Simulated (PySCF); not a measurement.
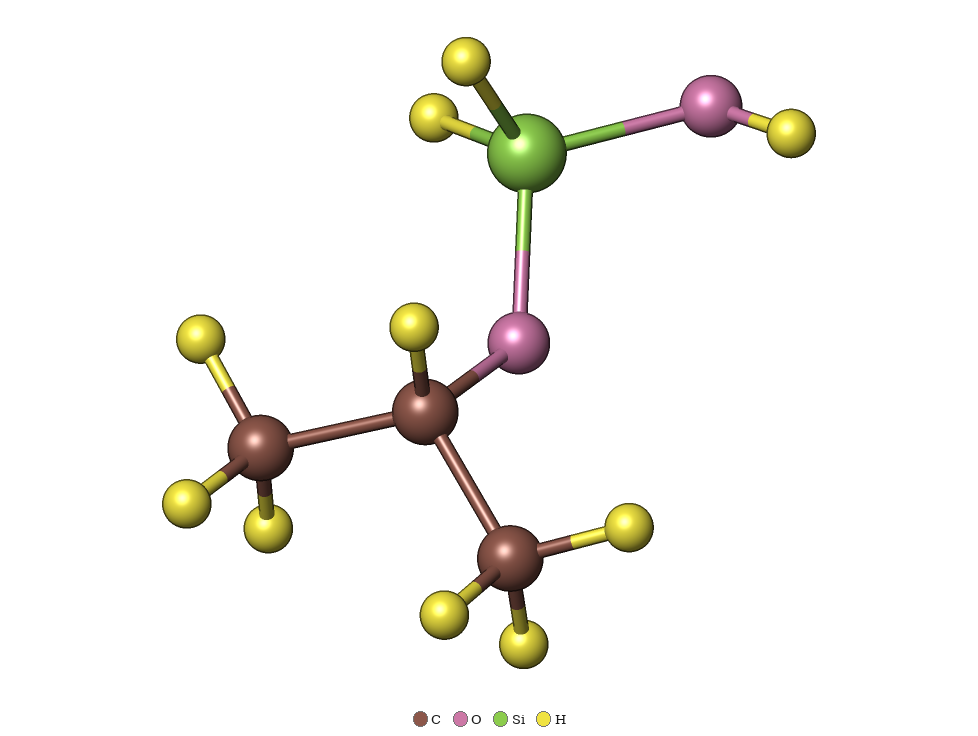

The picture comes from a calculation with PySCF.

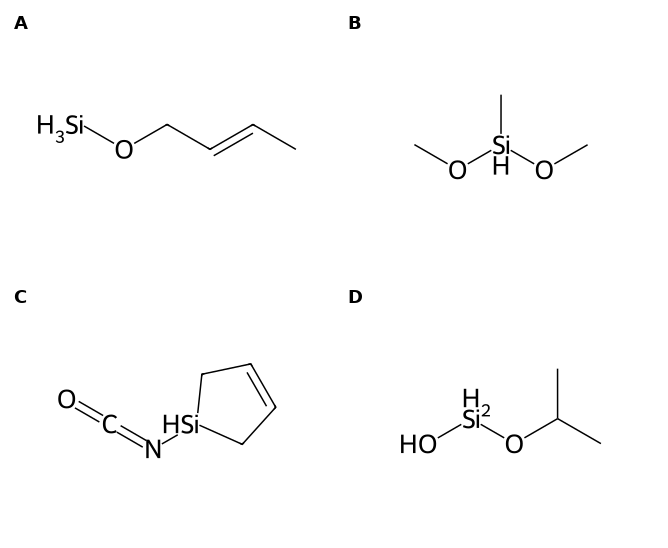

### Which structural formula matches the 3D model?

D, `CC(C)O[SiH2]O`.

Timing: 4 timed runs behind this (inputs of 15 to 16 atoms) took 52 s to 1.9 min of wall time each, on one thread (processor not recorded).
